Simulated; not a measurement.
# tetragonal ZnSe monolayer: electron bands in an electric field

Tetragonal ZnSe monolayer, with a = 4.025 Å in the plane. A PBE calculation by the program (a plane-wave cutoff of 420 eV and 12 × 12 × 1 k-points). The field stands at right angles to the layer. Each panel has its zero at its own valence-band top.

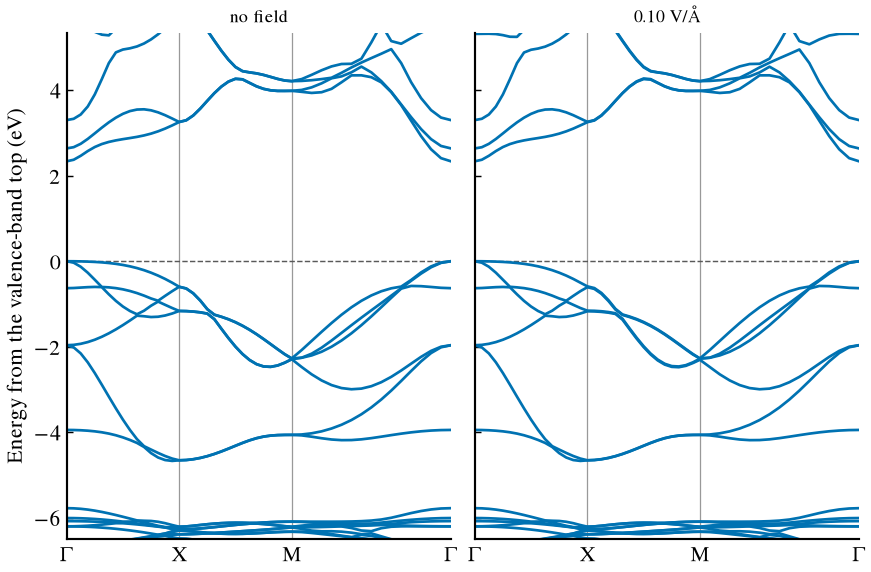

```
   field  gap on the path (eV)  smallest vertical gap (eV)  valence top  conduction bottom
no field                  2.34                        2.34            Γ                  Γ
0.10 V/Å                  2.34                        2.34            Γ                  Γ
```

The gap on this path changes by less than 0.01 eV. Gaps from PBE tend to fall short of measured ones, often by a third or more. Spin–orbit coupling isn't included.

Run times and hardware (PBE-D3(BJ), ZnSe, 4 atoms, k-mesh 12×12×1, cutoff 420 eV), all on 2 threads of Arm Neoverse V2, shared host:

| run | wall time |
| --- | --- |
| SCF, bands and DOS | 34 s |
| SCF and bands | 35 s |
